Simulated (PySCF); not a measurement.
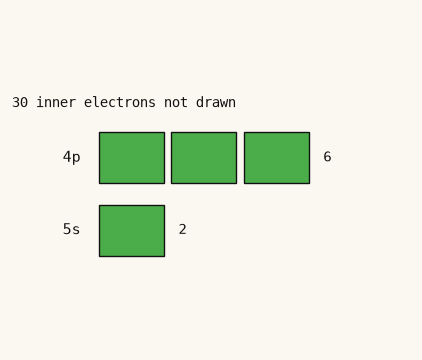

**Figure 1.** The outer shells of the nominal configuration: a box for each of the 2l + 1 orbitals, shaded by the share of the shell that is filled, with the electron count at the right.

## Run report: Rb⁻, atomic calculation

System: Rb⁻, configuration 1s2 2s2 2p6 3s2 3p6 3d10 4s2 4p6 5s2, multiplicity 1.
Method: unrestricted HSE06, aug-cc-pVDZ-X2C, spin-free X2C-1e, Gaussian nucleus (PySCF).

**Input**
```python
from pyscf import gto, scf, dft, mp, cc
import basis_set_exchange as bse
mol = gto.M(atom="Rb 0 0 0", charge=-1, spin=0, symmetry="D2h",
            basis=gto.basis.parse(bse.get_basis("aug-cc-pVDZ-X2C", elements=["Rb"], fmt="nwchem")),
            nucmod="G")
mf = dft.UKS(mol, xc="HSE06").sfx2c1e()
mf.irrep_nelec = {'Ag': (7, 7), 'B1g': (1, 1), 'B2g': (1, 1), 'B3g': (1, 1), 'B1u': (3, 3), 'B2u': (3, 3), 'B3u': (3, 3)}
mf.kernel()
```

The script is an equivalent of what the driver set up; the driver started from orbitals of its own, so the log can be shorter than this script's would be, and it computed the properties (radii, ⟨L²⟩, response) afterwards. It held the occupations shell by shell, which the script's counts by irreducible representation don't always enforce.

**Log (extracts)**
```
damping factor = 0
level_shift factor = 0
DIIS = <class 'pyscf.scf.diis.CDIIS'>
diis_start_cycle = 1
diis_space = 10
diis_damp = 0
SCF conv_tol = 1e-09
SCF conv_tol_grad = None
number electrons alpha = 19  beta = 19
XC functionals = HSE06
    J. Heyd, G. E. Scuseria, and M. Ernzerhof.,  J. Chem. Phys. 118, 8207 (2003)
    J. Heyd, G. E. Scuseria, and M. Ernzerhof.,  J. Chem. Phys. 124, 219906 (2006)
    A. V. Krukau, O. A. Vydrov, A. F. Izmaylov, and G. E. Scuseria.,  J. Chem. Phys. 125, 224106 (2006)
cycle= 1 E= -2980.70653572604  delta_E= -0.00133  |g|= 0.00745  |ddm|= 0.534
cycle= 2 E= -2980.70679036075  delta_E= -0.000255  |g|= 0.00433  |ddm|= 0.222
cycle= 3 E= -2980.70689856543  delta_E= -0.000108  |g|= 9.06e-05  |ddm|= 0.0862
cycle= 4 E= -2980.70689863521  delta_E= -6.98e-08  |g|= 6.16e-06  |ddm|= 0.00799
cycle= 5 E= -2980.70689863563  delta_E= -4.18e-10  |g|= 6.69e-07  |ddm|= 0.000676
converged SCF energy = -2980.70689863563  <S^2> = -1.0658141e-14  2S+1 = 1
```

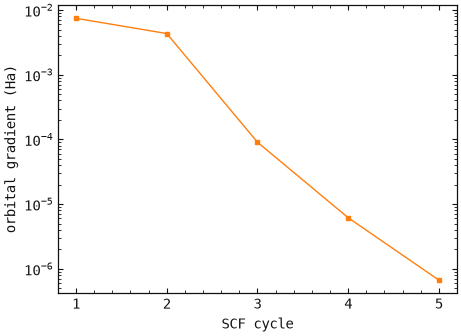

**Figure 2.** Convergence: orbital gradient against the SCF cycle. The residual falls at every step. It goes from 0.0075 to 6.7×10⁻⁷ in 5 steps.

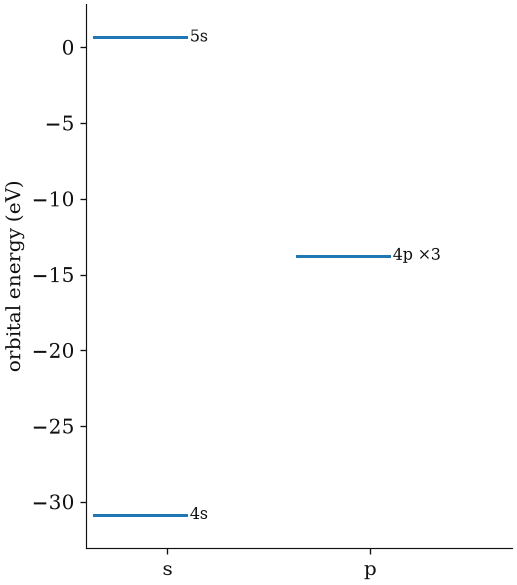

**Figure 3.** Orbital energies of the mean field, from the top down to −30.9 eV, by angular momentum; ×n counts the orbitals under one label. The highest filled orbital is 5s at 0.641 eV, the lowest empty one p at 1.29 eV. A filled level above zero isn't a property of the atom (see the remarks).

**Results in brief**

- outcome: converged; a filled orbital lies above zero
- total energy: −2980.7069 hartree
- SCF iterations: 5
- hardware: 1 CPU thread, shared host
- CPU time: 1.4 s (integrals apart)

**Remarks**

The highest filled orbital (5s, 0.641 eV) lies above zero. That is common for anions, where the functional's self-interaction leaves the outer electrons unbound; only the finite basis holds them, so such levels depend on it.
